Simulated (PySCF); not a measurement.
## Run report: C4H3S3 (charge −1), excited-state calculation

- system: C4H3S3, charge −1
- method: TDA OLYP/def2-SVPD, vertical, gas phase, core orbitals frozen in the response (PySCF 2.14.0)

The geometry comes from this level: GFN2-xTB. It belongs to a series of runs on one base structure; here: OLYP/def2-SVPD; 25 states, TDA; level_shift 0.1.

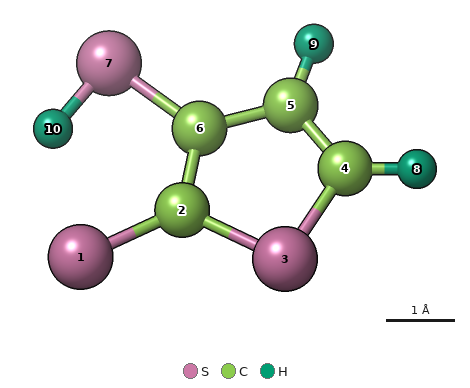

The structure as given in the input (ball-and-stick view, seen at a tilt; atoms are numbered from 1 in the order of the input). Bond lengths as drawn: C–C 1.36 to 1.41 Å, C–H 1.07 to 1.08 Å, C–S 1.69 to 1.77 Å and H–S 1.36 Å.

The input
```
{"job": {"kind": "uv", "xc": "OLYP", "basis": "def2-SVPD", "nstates": 25, "ntriplets": 5, "tda": true, "scf": {"level_shift": 0.1}}, "charge": -1, "multiplicity": 1}
S      2.081929    -0.640948    -1.694047
C      0.660703    -0.512845    -0.792314
S     -0.713233    -1.613490    -0.923065
C     -1.599497    -0.738599     0.288446
C     -0.894092     0.320768     0.760793
C      0.368521     0.447593     0.156826
S      1.563457     1.698764     0.513606
H     -2.579580    -1.077402     0.561587
H     -1.252947     0.998730     1.517614
H      2.373622     1.122082    -0.411975
```

The first line tells a small driver script what to run in PySCF; the rest is the geometry in Å.

Command:
```bash
OMP_NUM_THREADS=1 python <driver script> task.json out
```

The program's output
```
final grid: 96192 points
cycle   1  E = -1348.3049911013  dE =  9.861e-01  |g| = 4.322e-01  |ddm| = 7.857e+00
cycle   2  E = -1348.2882692743  dE =  1.672e-02  |g| = 5.356e-01  |ddm| = 2.590e+00
cycle   3  E = -1348.3776504564  dE = -8.938e-02  |g| = 1.247e-01  |ddm| = 1.191e+00
cycle   4  E = -1348.3831301658  dE = -5.480e-03  |g| = 4.176e-02  |ddm| = 4.112e-01
cycle   5  E = -1348.3836799135  dE = -5.497e-04  |g| = 1.456e-02  |ddm| = 1.433e-01
cycle   6  E = -1348.3837384102  dE = -5.850e-05  |g| = 4.707e-03  |ddm| = 7.740e-02
cycle   7  E = -1348.3837433395  dE = -4.929e-06  |g| = 2.472e-03  |ddm| = 1.676e-02
cycle   8  E = -1348.3837451850  dE = -1.845e-06  |g| = 6.560e-04  |ddm| = 7.397e-03
cycle   9  E = -1348.3837453357  dE = -1.507e-07  |g| = 2.040e-04  |ddm| = 2.594e-03
cycle  10  E = -1348.3837453476  dE = -1.197e-08  |g| = 8.274e-05  |ddm| = 8.315e-04
cycle  11  E = -1348.3837453493  dE = -1.632e-09  |g| = 3.329e-05  |ddm| = 3.812e-04
cycle  12  E = -1348.3837453495  dE = -2.665e-10  |g| = 1.635e-05  |ddm| = 1.782e-04
level shift removed, Fock matrix diagonalised once more
converged SCF energy = -1348.3837453495

Static polarisability (au): isotropic 133.172, principal 86.043 154.265 159.208

Singlet excitations
state   eV       nm        f      main configurations
  1   2.5440    487.4   0.00006   H->L 1.00
  2   2.9717    417.2   0.00816   H->L+2 0.99
  3   3.1150    398.0   0.00166   H->L+3 0.99
  4   3.3345    371.8   0.00262   H-1->L 0.98
  5   3.4224    362.3   0.00654   H->L+4 0.99
  6   3.5283    351.4   0.10854   H->L+1 0.79
  7   3.6616    338.6   0.00115   H-1->L+1 0.82, H->L+5 0.17
  8   3.6674    338.1   0.01717   H->L+5 0.81, H-1->L+1 0.18
  9   3.8136    325.1   0.01696   H-1->L+2 0.86, H-1->L+3 0.09
 10   3.8213    324.5   0.00198   H->L+6 0.99
 11   3.9203    316.3   0.00100   H-2->L 0.99
 12   3.9738    312.0   0.03301   H-1->L+3 0.85
 13   4.1562    298.3   0.00974   H->L+7 0.99
 14   4.2950    288.7   0.01258   H-1->L+4 0.60, H->L+9 0.27, H->L+8 0.11
 15   4.3490    285.1   0.03346   H->L+9 0.56, H-2->L+1 0.13, H-1->L+4 0.12
 16   4.3638    284.1   0.01023   H-2->L+2 0.99
 17   4.3754    283.4   0.10982   H->L+8 0.61, H-1->L+4 0.20
 18   4.4813    276.7   0.00163   H-1->L+5 0.96
 19   4.4878    276.3   0.00392   H-2->L+3 0.99
 20   4.6442    267.0   0.07935   H-2->L+1 0.51, H-1->L+6 0.20, H->L+9 0.08
 21   4.6759    265.2   0.00005   H->L+10 0.99
 22   4.7448    261.3   0.05001   H-1->L+6 0.69, H-2->L+1 0.16
 23   4.7757    259.6   0.00001   H-2->L+4 0.98
 24   4.8601    255.1   0.00174   H->L+11 0.96
 25   4.9467    250.6   0.01234   H-1->L+7 0.96

Triplet excitations (Tamm-Dancoff, eV): 2.5020 2.5315 2.9446 3.0771 3.3156
```

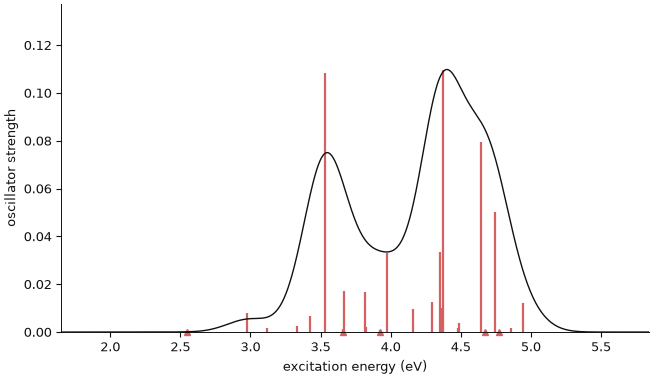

Computed excitations as sticks (degenerate states added up, dark ones marked on the axis), with a Gaussian envelope of 0.35 eV full width at half maximum, scaled to the tallest. Of the 25 states the lowest lies at 2.54 eV (f = 0.000); the strongest line is at 4.38 eV, or 283 nm (f = 0.110).

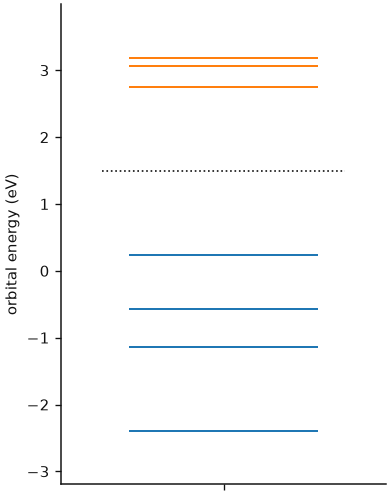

Orbital energies near the frontier; the dotted line parts filled from empty levels, and levels within 0.02 eV of each other stand side by side. Highest filled 0.24 eV, lowest empty 2.76 eV, 2.52 eV apart.

Results in brief

| quantity | value |
| --- | --- |
| outcome | converged |
| total energy | −1348.383745 hartree |
| HOMO | 0.24 eV |
| LUMO | 2.76 eV |
| mean polarisability | 133.17 a.u. |
| lowest singlet excitation | 2.54 eV |
| hardware | 1 CPU thread, shared host |
| wall time | 45 s |
| peak memory | 0.6 GiB |

Remarks

Settings chosen away from the usual ones: OLYP/def2-SVPD; 25 states, TDA; level_shift 0.1. The highest filled orbital lies above zero: either the extra electron isn't bound at this level, or the self-interaction error of the functional lifts the level.

Hardware used: one thread of Intel Xeon Platinum 8259CL. The machine was shared with other jobs.
